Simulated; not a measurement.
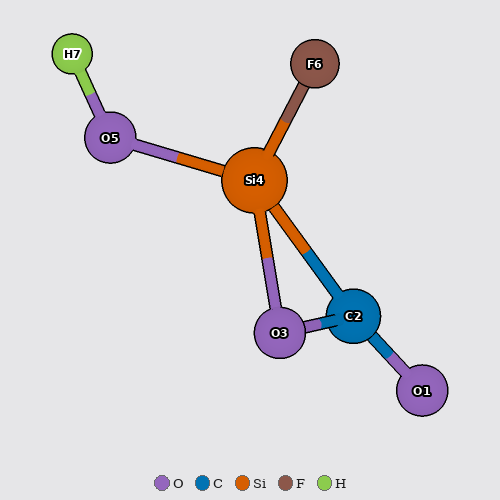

The system is CHFO₃Si (SMILES O=C1O[Si]1(O)F) with the probe F-; the picture shows it without the atoms that are moved over the map. 
- The probe is moved over a plane parallel to the molecule's main plane, 3.78 Å above it.
- First axis: x of the probe's F atom. Second axis: y of the probe's F atom.
- Nothing is relaxed (molecule and probe rigid).
- The grid has 17 × 13 points.
- Points are written as (first, second).
- All energies are given in eV relative to molecule and probe far apart, each relaxed in its own basis (no counterpoise correction).
- The calculation used an electronic-structure code, RHF/def2-SVPD.

Range: x of the probe's F atom from −3.84 to 3.84 Å; y of the probe's F atom from −2.88 to 2.88 Å.

Q: What landscape does the calculation give?

A: The lowest grid point is at (−2.88 Å, −0.48 Å), −0.36 eV from molecule and probe far apart, each relaxed in its own basis (no counterpoise correction). No other kind of well shows on this grid. The highest grid point, (1.92 Å, 0.00 Å) [nearest 1 O at 3.04 Å], lies 0.71 eV above the lowest. Fitted over the points near the minimum, the curvatures are about 0.049 and 0.086 eV/Å² along the soft and the stiff direction.

| y of the probe's F atom ↓, x of the probe's F atom → | −3.84 | −2.88 | −1.92 | −0.96 | 0.00 | 0.96 | 1.92 | 2.88 | 3.84 |
| --- | --- | --- | --- | --- | --- | --- | --- | --- | --- |
| 2.88 | −0.15 | −0.14 | −0.11 | −0.05 | 0.03 | 0.11 | 0.17 | 0.21 | 0.22 |
| 2.40 | −0.19 | −0.18 | −0.15 | −0.08 | 0.03 | 0.13 | 0.20 | 0.24 | 0.24 |
| 1.92 | −0.22 | −0.22 | −0.19 | −0.11 | 0.03 | 0.16 | 0.24 | 0.26 | 0.27 |
| 1.44 | −0.26 | −0.27 | −0.24 | −0.13 | 0.04 | 0.20 | 0.27 | 0.29 | 0.29 |
| 0.96 | −0.29 | −0.31 | −0.28 | −0.16 | 0.06 | 0.25 | 0.31 | 0.32 | 0.31 |
| 0.48 | −0.32 | −0.34 | −0.31 | −0.17 | 0.09 | 0.29 | 0.34 | 0.34 | 0.32 |
| 0.00 | −0.33 | −0.36 | −0.33 | −0.18 | 0.10 | 0.31 | 0.35 | 0.34 | 0.32 |
| −0.48 | −0.34 | −0.36 | −0.32 | −0.17 | 0.09 | 0.30 | 0.34 | 0.34 | 0.32 |
| −0.96 | −0.33 | −0.34 | −0.30 | −0.16 | 0.07 | 0.25 | 0.31 | 0.32 | 0.31 |
| −1.44 | −0.32 | −0.31 | −0.26 | −0.14 | 0.05 | 0.21 | 0.27 | 0.29 | 0.29 |
| −1.92 | −0.30 | −0.28 | −0.22 | −0.11 | 0.03 | 0.17 | 0.24 | 0.27 | 0.27 |
| −2.40 | −0.27 | −0.25 | −0.19 | −0.09 | 0.03 | 0.13 | 0.20 | 0.23 | 0.24 |
| −2.88 | −0.24 | −0.21 | −0.16 | −0.07 | 0.02 | 0.11 | 0.17 | 0.21 | 0.22 |

The table holds every second grid line.

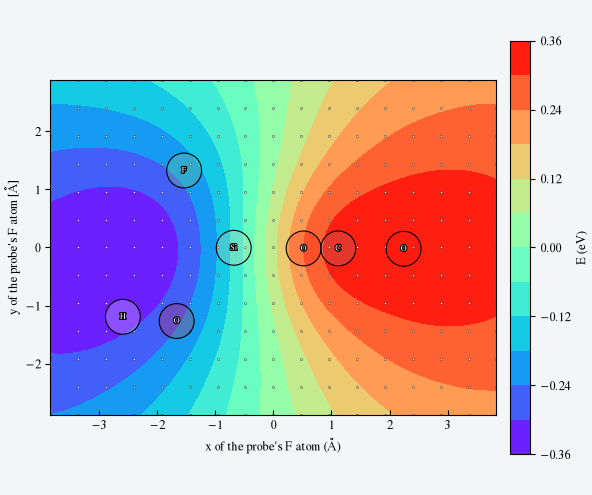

Drawn: filled contours, dots at the grid points, labelled circles for the molecule's atoms, projected on the plane. Between grid points the surface is interpolated.

The whole map (221 points run) took 54 min on 1 thread of Arm Neoverse N1, on a shared host.
